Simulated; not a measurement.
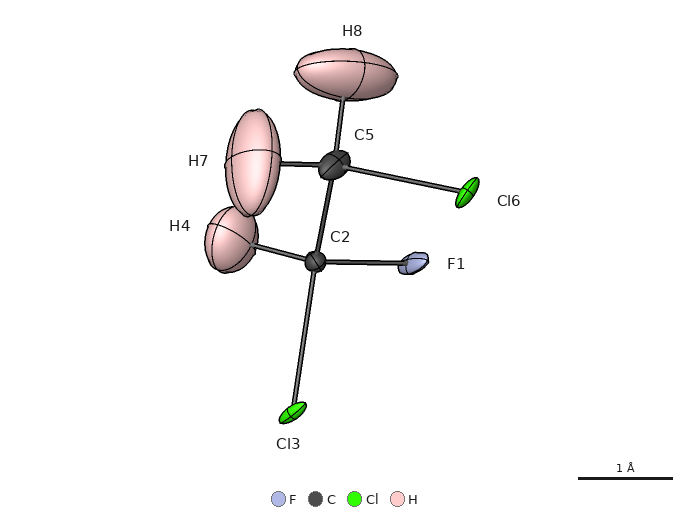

Displacement ellipsoids at the 50 % level, enlarged 2 times, from the internal vibrations of the free molecule (harmonic, no overall translation or rotation; no half-axis is drawn under 0.075 Å). Vibrations computed with RKS PBE0-D4/def2-TZVP. Temperature: 200 K.

Give the displacement parameters, one line for each set of equivalent atoms.

```json
{"atom": "F1", "U_eq (Å²)": "0.0037", "rms amplitudes (Å)": "0.027, 0.042, 0.094"}
{"atom": "C2", "U_eq (Å²)": "0.0016", "rms amplitudes (Å)": "0.037, 0.038, 0.045"}
{"atom": "Cl3", "U_eq (Å²)": "0.0017", "rms amplitudes (Å)": "0.018, 0.023, 0.066"}
{"atom": "H4", "U_eq (Å²)": "0.0120", "rms amplitudes (Å)": "0.082, 0.119, 0.123"}
{"atom": "C5", "U_eq (Å²)": "0.0032", "rms amplitudes (Å)": "0.039, 0.046, 0.076"}
{"atom": "Cl6", "U_eq (Å²)": "0.0021", "rms amplitudes (Å)": "0.012, 0.047, 0.062"}
{"atom": "H7", "U_eq (Å²)": "0.0206", "rms amplitudes (Å)": "0.087, 0.121, 0.198"}
{"atom": "H8", "U_eq (Å²)": "0.0206", "rms amplitudes (Å)": "0.087, 0.119, 0.200"}
```

Timing: the PBE0-D4/def2-TZVP vibrational analysis behind this (8 atoms in its input) took 39 s of wall time on 4 threads of AMD EPYC 9R45. Launch command: `dft run in.yaml --threads 4 --pin off --events-out ev --progress --plain --max-ram 9574MiB`. The host was shared with other jobs. The program was a development build.
